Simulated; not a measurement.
# Molecular dynamics, with input and output: C₃H₉AlS (part 1 of 4)

- system: C₃H₉AlS
- method: RKS PBE0-D4/6-31G

It belongs to a series of runs on one base structure; here: dynamics from the last frame of an earlier run. Figures and captions count atoms from 1; the log counts them from 0 in places.

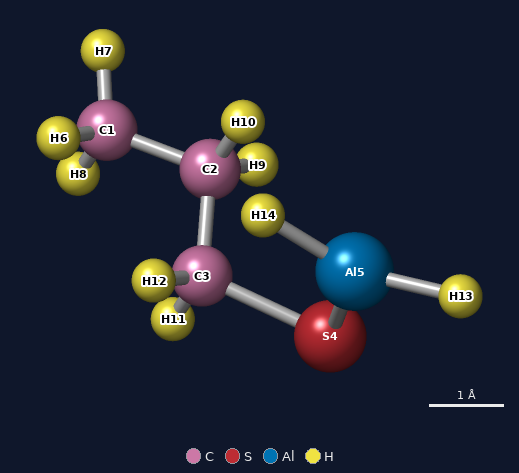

*The input geometry (ball-and-stick view, seen at a tilt; atoms are numbered from 1 in the order of the input). Sticks mark near contacts.*

## Input
```yaml
crystal:
  periodic: [false, false, false]
  atoms:
    - { symbol: C, position_ang: [1.603239, 0.328828, 1.060265] }
    - { symbol: C, position_ang: [0.066417, 0.19921, 0.828525] }
    - { symbol: C, position_ang: [-0.198129, -0.735866, -0.334331] }
    - { symbol: S, position_ang: [-2.103043, -1.122184, -0.5753] }
    - { symbol: Al, position_ang: [-2.662304, 0.787794, -1.625459] }
    - { symbol: H, position_ang: [2.037493, 0.711446, 0.129863] }
    - { symbol: H, position_ang: [1.924923, 1.041449, 1.855473] }
    - { symbol: H, position_ang: [2.0292, -0.646961, 1.283783] }
    - { symbol: H, position_ang: [-0.346177, -0.227753, 1.740057] }
    - { symbol: H, position_ang: [-0.391783, 1.198515, 0.682866] }
    - { symbol: H, position_ang: [0.230581, -1.700089, -0.119974] }
    - { symbol: H, position_ang: [0.245776, -0.324952, -1.229318] }
    - { symbol: H, position_ang: [-4.240934, 0.956087, -1.929983] }
    - { symbol: H, position_ang: [-1.436015, 1.694793, -2.029294] }
basis:
  gaussian: { orbitals: "6-31G" }
hamiltonian:
  xc: pbe0
  dispersion: d4
md:
  timestep: 1.0
  n_steps: 150
  ensemble: nve
  temperature: 100.0
  initial_velocities: maxwell_boltzmann
  seed: 989592
scf:
  lower_state_search: "off"
```

Hardware: 1 thread of an Arm (aarch64) CPU, shared host.

Launch command:
```bash
dft run input.yaml --threads 1 --pin off --max-ram 2048MiB --backend cpu --events-out ev --progress --plain --runs-dir out
```

## Log
```
Engine: dft, aarch64-unknown-linux-gnu
Functional definition: PBE0
  parameter a = 0.25
  parameter kappa = 0.804
  parameter beta = 0.06672455060314922
  exchange = (1 - a)*pbe_x(kappa = kappa, mu = beta*pi^2/3) + a*exact_x
  correlation = pbe_c(beta = beta)
these checks for a lower state are left out or cut short: stability, starts, cluster_reference, orbital_swaps, neighbouring_geometries, increment
1016 factors; integrals over basis functions are off by at most 1.5e-4 eV
mean field evaluation 1: about -20672.6547 eV, gradient 4.1e1 eV
mean field evaluation 2: about -20671.2039 eV, gradient 4.6e1 eV
mean field evaluation 4: about -20677.0638 eV, gradient 1.7e0 eV
mean field evaluation 8: about -20677.0605 eV, gradient 7.9e-2 eV
mean field evaluation 16: about -20677.0605 eV, gradient 3.6e-6 eV
mean field -20677.06052414 eV, -759.8679588471 hartree, gradient 3.6e-6 eV, S^2 0.000000; 0 other end points of the search recorded, 0 dependent functions left out
the calculation of the forces begins
reference -20677.06055578 eV, -759.8679600098 hartree; 28, 28 occupied and 43, 43 virtual orbitals, 1016 factors
md step     0: t =     0.00 fs  T =   100.0 K  F+E_penalty+E_count = -20677.31878789 eV  E_kin = 0.155112 eV  conserved = -20677.16367589 eV  (14 SCF iters)
these checks for a lower state are left out or cut short: stability, starts, cluster_reference, orbital_swaps, neighbouring_geometries, increment
1016 factors; integrals over basis functions are off by at most 1.5e-4 eV
mean field -20677.04995206 eV, -759.8675703303 hartree, gradient 1.7e-6 eV, S^2 0.000000; 0 other end points of the search recorded, 0 dependent functions left out
the calculation of the forces begins
reference -20677.04998372 eV, -759.8675714937 hartree; 28, 28 occupied and 43, 43 virtual orbitals, 1016 factors
md step     1: t =     1.00 fs  T =    93.2 K  F+E_penalty+E_count = -20677.30829893 eV  E_kin = 0.144606 eV  conserved = -20677.16369332 eV  (18 SCF iters, 3 dispersion substeps)
[... from here on the SCF iterations and repeated set-up lines of each step are left out, up to the last step ...]
md step     2: t =     2.00 fs  T =    83.9 K  F+E_penalty+E_count = -20677.29316140 eV  E_kin = 0.130097 eV  conserved = -20677.16306478 eV  (18 SCF iters, 3 dispersion substeps)
md step     3: t =     3.00 fs  T =    77.7 K  F+E_penalty+E_count = -20677.28292078 eV  E_kin = 0.120572 eV  conserved = -20677.16234919 eV  (18 SCF iters, 3 dispersion substeps)
md step     4: t =     4.00 fs  T =    81.4 K  F+E_penalty+E_count = -20677.28847906 eV  E_kin = 0.126257 eV  conserved = -20677.16222176 eV  (18 SCF iters, 3 dispersion substeps)
md step     5: t =     5.00 fs  T =    95.3 K  F+E_penalty+E_count = -20677.31103924 eV  E_kin = 0.147853 eV  conserved = -20677.16318612 eV  (18 SCF iters, 3 dispersion substeps)
md step     6: t =     6.00 fs  T =   110.7 K  F+E_penalty+E_count = -20677.33607111 eV  E_kin = 0.171783 eV  conserved = -20677.16428852 eV  (18 SCF iters, 3 dispersion substeps)
md step     7: t =     7.00 fs  T =   118.1 K  F+E_penalty+E_count = -20677.34741421 eV  E_kin = 0.183189 eV  conserved = -20677.16422530 eV  (18 SCF iters, 3 dispersion substeps)
md step     8: t =     8.00 fs  T =   117.7 K  F+E_penalty+E_count = -20677.34582852 eV  E_kin = 0.182575 eV  conserved = -20677.16325359 eV  (18 SCF iters, 3 dispersion substeps)
md step     9: t =     9.00 fs  T =   117.5 K  F+E_penalty+E_count = -20677.34517049 eV  E_kin = 0.182292 eV  conserved = -20677.16287887 eV  (18 SCF iters, 3 dispersion substeps)
md step    10: t =    10.00 fs  T =   120.9 K  F+E_penalty+E_count = -20677.35105768 eV  E_kin = 0.187454 eV  conserved = -20677.16360352 eV  (18 SCF iters, 3 dispersion substeps)
md step    11: t =    11.00 fs  T =   122.2 K  F+E_penalty+E_count = -20677.35372471 eV  E_kin = 0.189498 eV  conserved = -20677.16422668 eV  (18 SCF iters, 3 dispersion substeps)
md step    12: t =    12.00 fs  T =   116.1 K  F+E_penalty+E_count = -20677.34413813 eV  E_kin = 0.180114 eV  conserved = -20677.16402418 eV  (18 SCF iters, 3 dispersion substeps)
md step    13: t =    13.00 fs  T =   104.4 K  F+E_penalty+E_count = -20677.32523951 eV  E_kin = 0.161972 eV  conserved = -20677.16326786 eV  (18 SCF iters, 3 dispersion substeps)
md step    14: t =    14.00 fs  T =    94.4 K  F+E_penalty+E_count = -20677.30882340 eV  E_kin = 0.146356 eV  conserved = -20677.16246778 eV  (18 SCF iters, 3 dispersion substeps)
md step    15: t =    15.00 fs  T =    92.8 K  F+E_penalty+E_count = -20677.30647071 eV  E_kin = 0.143908 eV  conserved = -20677.16256304 eV  (18 SCF iters, 3 dispersion substeps)
md step    16: t =    16.00 fs  T =    98.5 K  F+E_penalty+E_count = -20677.31638090 eV  E_kin = 0.152849 eV  conserved = -20677.16353145 eV  (18 SCF iters, 3 dispersion substeps)
md step    17: t =    17.00 fs  T =   103.6 K  F+E_penalty+E_count = -20677.32466673 eV  E_kin = 0.160708 eV  conserved = -20677.16395859 eV  (18 SCF iters, 3 dispersion substeps)
md step    18: t =    18.00 fs  T =   104.4 K  F+E_penalty+E_count = -20677.32517004 eV  E_kin = 0.161898 eV  conserved = -20677.16327235 eV  (18 SCF iters, 3 dispersion substeps)
md step    19: t =    19.00 fs  T =   106.2 K  F+E_penalty+E_count = -20677.32740611 eV  E_kin = 0.164714 eV  conserved = -20677.16269239 eV  (18 SCF iters, 3 dispersion substeps)
md step    20: t =    20.00 fs  T =   113.6 K  F+E_penalty+E_count = -20677.33949655 eV  E_kin = 0.176228 eV  conserved = -20677.16326830 eV  (18 SCF iters, 3 dispersion substeps)
md step    21: t =    21.00 fs  T =   122.1 K  F+E_penalty+E_count = -20677.35363140 eV  E_kin = 0.189461 eV  conserved = -20677.16417074 eV  (18 SCF iters, 3 dispersion substeps)
md step    22: t =    22.00 fs  T =   123.9 K  F+E_penalty+E_count = -20677.35670139 eV  E_kin = 0.192229 eV  conserved = -20677.16447274 eV  (18 SCF iters, 3 dispersion substeps)
md step    23: t =    23.00 fs  T =   115.7 K  F+E_penalty+E_count = -20677.34370784 eV  E_kin = 0.179443 eV  conserved = -20677.16426440 eV  (18 SCF iters, 3 dispersion substeps)
md step    24: t =    24.00 fs  T =   100.1 K  F+E_penalty+E_count = -20677.31858949 eV  E_kin = 0.155205 eV  conserved = -20677.16338460 eV  (18 SCF iters, 3 dispersion substeps)
md step    25: t =    25.00 fs  T =    85.5 K  F+E_penalty+E_count = -20677.29501318 eV  E_kin = 0.132622 eV  conserved = -20677.16239163 eV  (18 SCF iters, 3 dispersion substeps)
md step    26: t =    26.00 fs  T =    80.2 K  F+E_penalty+E_count = -20677.28694607 eV  E_kin = 0.124377 eV  conserved = -20677.16256881 eV  (18 SCF iters, 3 dispersion substeps)
md step    27: t =    27.00 fs  T =    82.7 K  F+E_penalty+E_count = -20677.29177991 eV  E_kin = 0.128327 eV  conserved = -20677.16345248 eV  (18 SCF iters, 3 dispersion substeps)
md step    28: t =    28.00 fs  T =    86.0 K  F+E_penalty+E_count = -20677.29697440 eV  E_kin = 0.133441 eV  conserved = -20677.16353328 eV  (18 SCF iters, 3 dispersion substeps)
md step    29: t =    29.00 fs  T =    89.2 K  F+E_penalty+E_count = -20677.30112744 eV  E_kin = 0.138375 eV  conserved = -20677.16275229 eV  (18 SCF iters, 3 dispersion substeps)
md step    30: t =    30.00 fs  T =    98.4 K  F+E_penalty+E_count = -20677.31507237 eV  E_kin = 0.152604 eV  conserved = -20677.16246809 eV  (18 SCF iters, 3 dispersion substeps)
md step    31: t =    31.00 fs  T =   115.7 K  F+E_penalty+E_count = -20677.34277938 eV  E_kin = 0.179498 eV  conserved = -20677.16328102 eV  (18 SCF iters, 3 dispersion substeps)
md step    32: t =    32.00 fs  T =   134.2 K  F+E_penalty+E_count = -20677.37242140 eV  E_kin = 0.208115 eV  conserved = -20677.16430652 eV  (18 SCF iters, 3 dispersion substeps)
md step    33: t =    33.00 fs  T =   144.0 K  F+E_penalty+E_count = -20677.38815642 eV  E_kin = 0.223352 eV  conserved = -20677.16480434 eV  (18 SCF iters, 3 dispersion substeps)
md step    34: t =    34.00 fs  T =   140.5 K  F+E_penalty+E_count = -20677.38237305 eV  E_kin = 0.217993 eV  conserved = -20677.16438030 eV  (18 SCF iters, 3 dispersion substeps)
md step    35: t =    35.00 fs  T =   128.3 K  F+E_penalty+E_count = -20677.36219847 eV  E_kin = 0.199075 eV  conserved = -20677.16312321 eV  (18 SCF iters, 3 dispersion substeps)
md step    36: t =    36.00 fs  T =   118.3 K  F+E_penalty+E_count = -20677.34604866 eV  E_kin = 0.183520 eV  conserved = -20677.16252902 eV  (19 SCF iters, 3 dispersion substeps)
md step    37: t =    37.00 fs  T =   115.5 K  F+E_penalty+E_count = -20677.34242179 eV  E_kin = 0.179107 eV  conserved = -20677.16331456 eV  (18 SCF iters, 3 dispersion substeps)
md step    38: t =    38.00 fs  T =   113.6 K  F+E_penalty+E_count = -20677.34035658 eV  E_kin = 0.176280 eV  conserved = -20677.16407690 eV  (18 SCF iters, 3 dispersion substeps)
md step    39: t =    39.00 fs  T =   106.4 K  F+E_penalty+E_count = -20677.32877376 eV  E_kin = 0.165071 eV  conserved = -20677.16370292 eV  (18 SCF iters, 3 dispersion substeps)
md step    40: t =    40.00 fs  T =    96.5 K  F+E_penalty+E_count = -20677.31263296 eV  E_kin = 0.149729 eV  conserved = -20677.16290439 eV  (18 SCF iters, 3 dispersion substeps)
md step    41: t =    41.00 fs  T =    90.7 K  F+E_penalty+E_count = -20677.30354251 eV  E_kin = 0.140757 eV  conserved = -20677.16278505 eV  (18 SCF iters, 3 dispersion substeps)
md step    42: t =    42.00 fs  T =    90.9 K  F+E_penalty+E_count = -20677.30413917 eV  E_kin = 0.140962 eV  conserved = -20677.16317690 eV  (18 SCF iters, 3 dispersion substeps)
md step    43: t =    43.00 fs  T =    93.5 K  F+E_penalty+E_count = -20677.30880562 eV  E_kin = 0.145104 eV  conserved = -20677.16370185 eV  (18 SCF iters, 3 dispersion substeps)
md step    44: t =    44.00 fs  T =    93.5 K  F+E_penalty+E_count = -20677.30920337 eV  E_kin = 0.145049 eV  conserved = -20677.16415406 eV  (18 SCF iters, 3 dispersion substeps)
md step    45: t =    45.00 fs  T =    87.6 K  F+E_penalty+E_count = -20677.29951591 eV  E_kin = 0.135895 eV  conserved = -20677.16362071 eV  (18 SCF iters, 3 dispersion substeps)
md step    46: t =    46.00 fs  T =    80.7 K  F+E_penalty+E_count = -20677.28783427 eV  E_kin = 0.125249 eV  conserved = -20677.16258524 eV  (18 SCF iters, 3 dispersion substeps)
md step    47: t =    47.00 fs  T =    80.9 K  F+E_penalty+E_count = -20677.28828967 eV  E_kin = 0.125531 eV  conserved = -20677.16275834 eV  (18 SCF iters, 3 dispersion substeps)
md step    48: t =    48.00 fs  T =    86.6 K  F+E_penalty+E_count = -20677.29823854 eV  E_kin = 0.134371 eV  conserved = -20677.16386748 eV  (18 SCF iters, 3 dispersion substeps)
md step    49: t =    49.00 fs  T =    88.6 K  F+E_penalty+E_count = -20677.30174155 eV  E_kin = 0.137470 eV  conserved = -20677.16427132 eV  (18 SCF iters, 3 dispersion substeps)
md step    50: t =    50.00 fs  T =    83.1 K  F+E_penalty+E_count = -20677.29246288 eV  E_kin = 0.128832 eV  conserved = -20677.16363072 eV  (18 SCF iters, 3 dispersion substeps)
md step    51: t =    51.00 fs  T =    75.2 K  F+E_penalty+E_count = -20677.27948717 eV  E_kin = 0.116568 eV  conserved = -20677.16291886 eV  (18 SCF iters, 3 dispersion substeps)
md step    52: t =    52.00 fs  T =    71.8 K  F+E_penalty+E_count = -20677.27411286 eV  E_kin = 0.111438 eV  conserved = -20677.16267495 eV  (18 SCF iters, 3 dispersion substeps)
md step    53: t =    53.00 fs  T =    76.1 K  F+E_penalty+E_count = -20677.28092578 eV  E_kin = 0.118058 eV  conserved = -20677.16286785 eV  (18 SCF iters, 3 dispersion substeps)
md step    54: t =    54.00 fs  T =    85.7 K  F+E_penalty+E_count = -20677.29661766 eV  E_kin = 0.132958 eV  conserved = -20677.16365957 eV  (18 SCF iters, 3 dispersion substeps)
md step    55: t =    55.00 fs  T =    93.8 K  F+E_penalty+E_count = -20677.30965964 eV  E_kin = 0.145549 eV  conserved = -20677.16411051 eV  (18 SCF iters, 3 dispersion substeps)
md step    56: t =    56.00 fs  T =    97.3 K  F+E_penalty+E_count = -20677.31419510 eV  E_kin = 0.150905 eV  conserved = -20677.16329014 eV  (18 SCF iters, 3 dispersion substeps)
md step    57: t =    57.00 fs  T =   102.3 K  F+E_penalty+E_count = -20677.32128401 eV  E_kin = 0.158631 eV  conserved = -20677.16265279 eV  (18 SCF iters, 3 dispersion substeps)
md step    58: t =    58.00 fs  T =   113.5 K  F+E_penalty+E_count = -20677.33940105 eV  E_kin = 0.176037 eV  conserved = -20677.16336384 eV  (18 SCF iters, 3 dispersion substeps)
md step    59: t =    59.00 fs  T =   125.2 K  F+E_penalty+E_count = -20677.35847395 eV  E_kin = 0.194188 eV  conserved = -20677.16428582 eV  (18 SCF iters, 3 dispersion substeps)
md step    60: t =    60.00 fs  T =   129.2 K  F+E_penalty+E_count = -20677.36477647 eV  E_kin = 0.200468 eV  conserved = -20677.16430824 eV  (18 SCF iters, 3 dispersion substeps)
md step    61: t =    61.00 fs  T =   124.8 K  F+E_penalty+E_count = -20677.35727540 eV  E_kin = 0.193533 eV  conserved = -20677.16374218 eV  (18 SCF iters, 3 dispersion substeps)
md step    62: t =    62.00 fs  T =   116.9 K  F+E_penalty+E_count = -20677.34453372 eV  E_kin = 0.181347 eV  conserved = -20677.16318687 eV  (18 SCF iters, 3 dispersion substeps)
md step    63: t =    63.00 fs  T =   111.6 K  F+E_penalty+E_count = -20677.33595788 eV  E_kin = 0.173129 eV  conserved = -20677.16282877 eV  (18 SCF iters, 3 dispersion substeps)
md step    64: t =    64.00 fs  T =   111.9 K  F+E_penalty+E_count = -20677.33686478 eV  E_kin = 0.173571 eV  conserved = -20677.16329360 eV  (18 SCF iters, 3 dispersion substeps)
md step    65: t =    65.00 fs  T =   113.2 K  F+E_penalty+E_count = -20677.33997486 eV  E_kin = 0.175599 eV  conserved = -20677.16437583 eV  (18 SCF iters, 3 dispersion substeps)
md step    66: t =    66.00 fs  T =   107.2 K  F+E_penalty+E_count = -20677.33047985 eV  E_kin = 0.166289 eV  conserved = -20677.16419060 eV  (18 SCF iters, 3 dispersion substeps)
md step    67: t =    67.00 fs  T =    95.5 K  F+E_penalty+E_count = -20677.31102890 eV  E_kin = 0.148207 eV  conserved = -20677.16282207 eV  (18 SCF iters, 3 dispersion substeps)
md step    68: t =    68.00 fs  T =    89.0 K  F+E_penalty+E_count = -20677.30039891 eV  E_kin = 0.138020 eV  conserved = -20677.16237912 eV  (18 SCF iters, 3 dispersion substeps)
md step    69: t =    69.00 fs  T =    91.5 K  F+E_penalty+E_count = -20677.30511049 eV  E_kin = 0.141934 eV  conserved = -20677.16317682 eV  (18 SCF iters, 3 dispersion substeps)
md step    70: t =    70.00 fs  T =    96.8 K  F+E_penalty+E_count = -20677.31391077 eV  E_kin = 0.150079 eV  conserved = -20677.16383220 eV  (18 SCF iters, 3 dispersion substeps)
md step    71: t =    71.00 fs  T =    98.6 K  F+E_penalty+E_count = -20677.31662576 eV  E_kin = 0.152863 eV  conserved = -20677.16376256 eV  (18 SCF iters, 3 dispersion substeps)
md step    72: t =    72.00 fs  T =    96.9 K  F+E_penalty+E_count = -20677.31375671 eV  E_kin = 0.150363 eV  conserved = -20677.16339379 eV  (18 SCF iters, 3 dispersion substeps)
md step    73: t =    73.00 fs  T =    95.6 K  F+E_penalty+E_count = -20677.31138365 eV  E_kin = 0.148355 eV  conserved = -20677.16302861 eV  (18 SCF iters, 3 dispersion substeps)
md step    74: t =    74.00 fs  T =    98.3 K  F+E_penalty+E_count = -20677.31549598 eV  E_kin = 0.152425 eV  conserved = -20677.16307079 eV  (18 SCF iters, 3 dispersion substeps)
md step    75: t =    75.00 fs  T =   103.6 K  F+E_penalty+E_count = -20677.32474103 eV  E_kin = 0.160688 eV  conserved = -20677.16405314 eV  (18 SCF iters, 3 dispersion substeps)
md step    76: t =    76.00 fs  T =   103.3 K  F+E_penalty+E_count = -20677.32494186 eV  E_kin = 0.160230 eV  conserved = -20677.16471215 eV  (18 SCF iters, 3 dispersion substeps)
md step    77: t =    77.00 fs  T =    92.6 K  F+E_penalty+E_count = -20677.30734364 eV  E_kin = 0.143676 eV  conserved = -20677.16366814 eV  (18 SCF iters, 3 dispersion substeps)
md step    78: t =    78.00 fs  T =    80.1 K  F+E_penalty+E_count = -20677.28653274 eV  E_kin = 0.124184 eV  conserved = -20677.16234902 eV  (18 SCF iters, 3 dispersion substeps)
md step    79: t =    79.00 fs  T =    76.7 K  F+E_penalty+E_count = -20677.28133402 eV  E_kin = 0.118929 eV  conserved = -20677.16240506 eV  (19 SCF iters, 3 dispersion substeps)
md step    80: t =    80.00 fs  T =    82.7 K  F+E_penalty+E_count = -20677.29156426 eV  E_kin = 0.128316 eV  conserved = -20677.16324842 eV  (19 SCF iters, 3 dispersion substeps)
md step    81: t =    81.00 fs  T =    90.9 K  F+E_penalty+E_count = -20677.30478130 eV  E_kin = 0.140991 eV  conserved = -20677.16379045 eV  (19 SCF iters, 3 dispersion substeps)
md step    82: t =    82.00 fs  T =    95.7 K  F+E_penalty+E_count = -20677.31225724 eV  E_kin = 0.148426 eV  conserved = -20677.16383135 eV  (19 SCF iters, 3 dispersion substeps)
md step    83: t =    83.00 fs  T =    96.8 K  F+E_penalty+E_count = -20677.31358045 eV  E_kin = 0.150147 eV  conserved = -20677.16343355 eV  (19 SCF iters, 3 dispersion substeps)
md step    84: t =    84.00 fs  T =    98.5 K  F+E_penalty+E_count = -20677.31563162 eV  E_kin = 0.152750 eV  conserved = -20677.16288198 eV  (19 SCF iters, 3 dispersion substeps)
```

Cost: the PBE0-D4/6-31G dynamics run behind this (14 atoms in its input) took 8.5 min of wall time on one thread (processor not recorded). The program was a development build.
